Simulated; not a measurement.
# CH7NO3Zr: what the fields show

Input

```
crystal:
  periodic: [false, false, false]
  atoms:
    - symbol: C
      position_ang: [1.361281, -1.321258, 0.982700]
    - symbol: "N"
      position_ang: [1.036787, -0.509904, -0.165361]
    - symbol: O
      position_ang: [-2.134540, -0.227770, -0.867964]
    - symbol: O
      position_ang: [-0.036037, 1.906824, -1.905029]
    - symbol: O
      position_ang: [-0.822075, 1.660263, 1.263226]
    - symbol: Zr
      position_ang: [-0.532657, 0.766361, -0.426354]
    - symbol: H
      position_ang: [0.641516, -1.134604, 1.797476]
    - symbol: H
      position_ang: [1.325043, -2.408249, 0.773896]
    - symbol: H
      position_ang: [2.363805, -1.101157, 1.397761]
    - symbol: H
      position_ang: [1.704560, -0.647376, -0.922247]
    - symbol: H
      position_ang: [-2.757701, -0.922761, -1.069081]
    - symbol: H
      position_ang: [-0.057813, 2.552058, -2.609266]
    - symbol: H
      position_ang: [-1.161838, 2.166906, 1.997798]
basis:
  gaussian: {orbitals: def2-SVPD}
magnetization: {spin_polarized: false}
hamiltonian: {xc: pbe0}
output: {forces: true, orbitals: {seedname: orbitals}}
```

Command:

```sh
dft run input.yaml --threads 2 --pin off --max-ram 6090MiB --events-out events.jsonl --progress --plain --runs-dir runs
```

Geometry: PBE0-D4/def2-SVP; core potentials replace the inner electrons of Zr.

The calculation used isolated molecule in a Gaussian basis; Kohn-Sham density functional theory, functional PBE0.

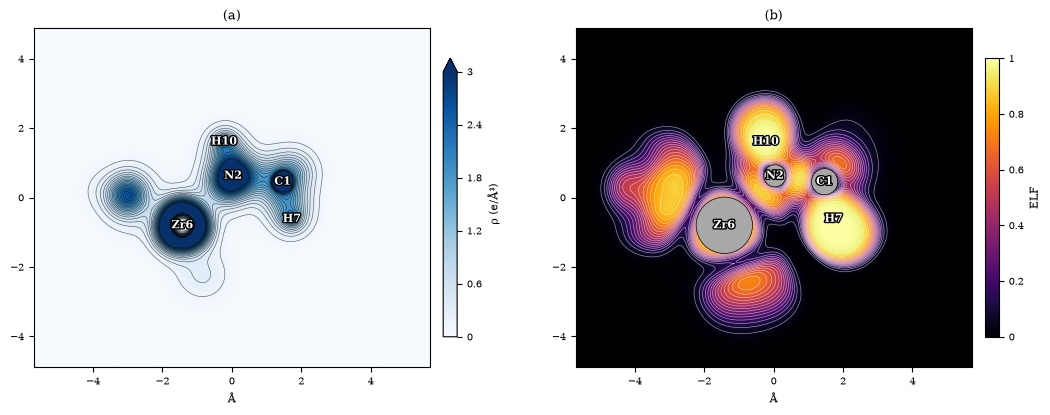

Figure 1. (a) electron density; (b) ELF on the plane of atoms N2, C1 and H7. Grey discs cover the atomic cores in the ELF map.

Question: What do the fields say about this system?

Answer:
- The section cuts through C, N, Zr and H sites.
- C–N (1.44 Å): ρ at the midpoint is about 1.9 e/Å³; the ELF peaks at about 0.95 between the atoms; a covalent bond.
- Zr–N (2.04 Å): the density is about 0.83 e/Å³ at the midpoint; the ELF peaks at about 0.90 in the valence shell of N, 0.6 Å from its nucleus, and is about 0.30 at the midpoint.
- N–H (1.02 Å): ρ is about 2.7 e/Å³ halfway; the ELF climbs to about 1 towards the hydrogen, as it does in any bond to H (a covalent bond by its length).
- C–H (1.10 Å): ρ at the midpoint is about 1.9 e/Å³; the ELF climbs to about 1 towards the hydrogen; a covalent bond by its length.

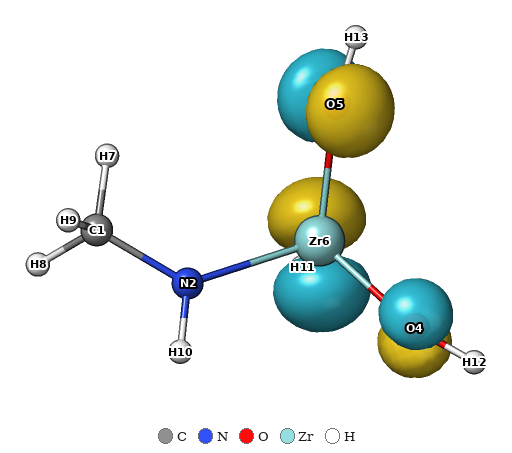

Figure 2. The HOMO−1 at ±0.2 Å⁻³ᐟ² (yellow and cyan are the two phases), seen at a tilt.

Question: Where does this orbital lie, and at what energy?

Answer: By Hirshfeld shares it lies mainly on O3 (about 40 %), O5 (about 30 %) and O4 (about 15 %); largely a combination of lone pairs on O3, O5 and O4. Its energy is −8.57 eV.

Timing: the run behind this (13 atoms in its input) took 9.9 s of wall time on 2 threads of Arm Neoverse V1. The host was shared with other jobs. The program was a development build.
